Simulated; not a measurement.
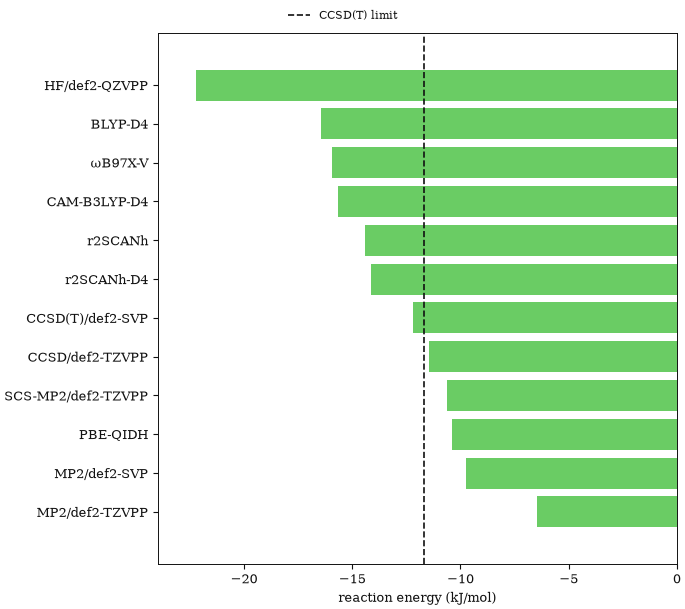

Electronic reaction energy of CdNH₃O ([NH2][Cd][OH]) + H₂O (O) → CdH₂O₂ ([OH][Cd][OH]) + NH₃ (N) (SMILES in brackets) at several levels (functionals in def2-TZVPP unless a basis is named), isolated molecules at PBE0-D4 triple-zeta geometries, minima by their frequencies, no zero-point or thermal terms. The line is frozen-core CCSD(T) at the basis limit (MP2 extrapolated from triple and quadruple zeta, plus CCSD(T) less MP2 in a smaller set). PBE-QIDH holds a correlation term that converges slowly with the basis, so part of the distance to the limit is basis error. No dispersion term is added to r2SCANh and PBE-QIDH. The distance of CCSD(T)/def2-SVP, CCSD/def2-TZVPP, SCS-MP2/def2-TZVPP, MP2/def2-SVP and MP2/def2-TZVPP to the limit includes basis error. Core potentials past Kr.

### Which level comes closest to the line (CCSD(T) limit), and which misses most?

Closest CCSD/def2-TZVPP (−11.5 kJ/mol), against −11.7 kJ/mol; farthest HF/def2-QZVPP (−22.2 kJ/mol).

### Give the values.

```csv
level,kJ/mol,less CCSD(T) limit
HF/def2-QZVPP,−22.2,−10.5
BLYP-D4,−16.4,−4.8
ωB97X-V,−16.0,−4.3
CAM-B3LYP-D4,−15.6,−4.0
r2SCANh,−14.4,−2.7
r2SCANh-D4,−14.1,−2.5
CCSD(T)/def2-SVP,−12.2,−0.5
CCSD/def2-TZVPP,−11.5,0.2
SCS-MP2/def2-TZVPP,−10.6,1.1
PBE-QIDH,−10.4,1.3
MP2/def2-SVP,−9.7,1.9
MP2/def2-TZVPP,−6.5,5.2
CCSD(T) limit,−11.7,0.0
```

Caveats: outer-core shells are correlated without core-valence functions, which makes the correlated values less sure.
